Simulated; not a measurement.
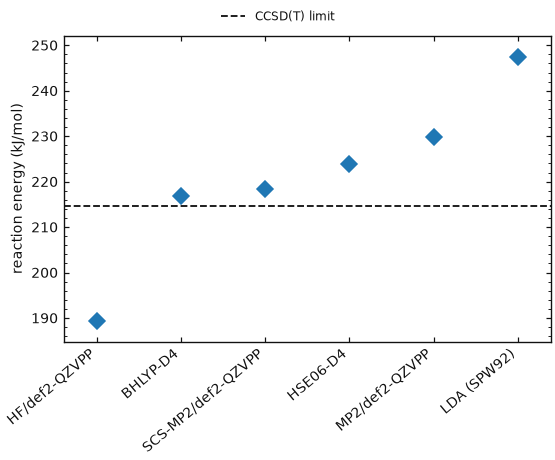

Electronic reaction energy of CH₄ClFSi (FC([SiH3])Cl) → CH₂ClF (FCCl) + SiH₂ ([SiH2]) [singlet] (SMILES in brackets) at several levels (functionals in def2-TZVPP unless a basis is named), isolated molecules at PBE0-D4 triple-zeta geometries, minima by their frequencies, no zero-point or thermal terms. The line is frozen-core CCSD(T) at the basis limit (MP2 extrapolated from triple and quadruple zeta, plus CCSD(T) less MP2 in a smaller set). The distance of SCS-MP2/def2-QZVPP and MP2/def2-QZVPP to the limit includes basis error. The limit lies 8.3 kJ/mol from CCSD(T)/def2-TZVPP, so the line itself is uncertain by a part of that.

### Which level comes closest to the line (CCSD(T) limit), and which misses most?

Closest BHLYP-D4 (216.9 kJ/mol), against 214.6 kJ/mol; farthest LDA (SPW92) (247.4 kJ/mol).

### What range do the values span, the line included?

From 189.4 kJ/mol (HF/def2-QZVPP) to 247.4 kJ/mol (LDA (SPW92)).
